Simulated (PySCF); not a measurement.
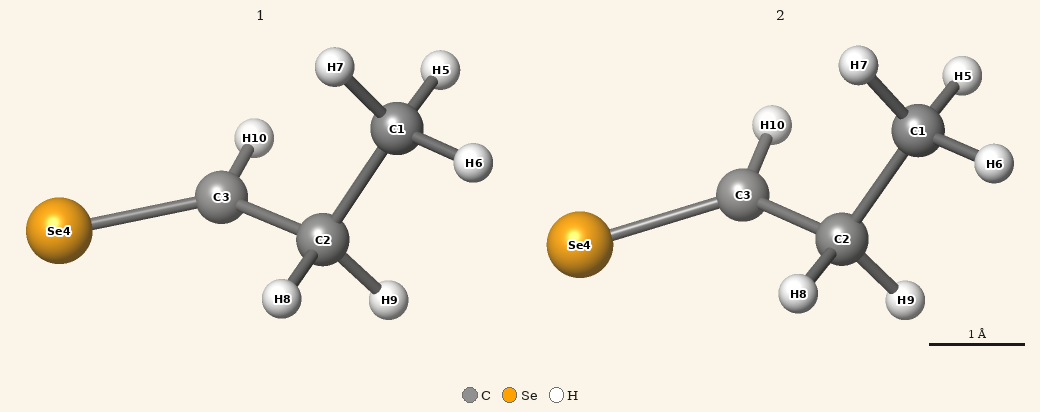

Two geometries of C₃H₆Se, drawn at one scale. One is the start of a relaxation, the other its converged end. Style: ball-and-stick. Shown at a tilt.

These are results of PBE0-D3(BJ)/def2-SVP geometry optimisation, gas phase in PySCF, not measurements. 

> Which of the two is the end point?

Structure 1 is the relaxed one. The start comes from GFN2-xTB. Its atoms were then displaced at random by about 0.01 Å. The largest moves after the best rigid fit, 0.18 Å, are those of Se4 and H10. Largest moves by element: Se 0.18 Å, H 0.18 Å, C 0.05 Å. Near-neighbour distances that change, for instance: C3–Se4 1.798 → 1.752 Å, C1–C2 1.498 → 1.529 Å, C1–H5 1.077 → 1.101 Å, C2–C3 1.466 → 1.488 Å. Among the angles between lasting bonds that change: H8–C2–H9 109.7° → 107.2°. After 5 geometry steps the energy has fallen by 2.02 kcal/mol.

Run time: the PBE0-D3(BJ)/def2-SVP geometry optimisation behind this (10 atoms in its input) needed 62 s on one thread of Intel Xeon at 2.5 GHz, with a peak memory of 0.43 GiB. The host was shared with other jobs, which can slow a run.
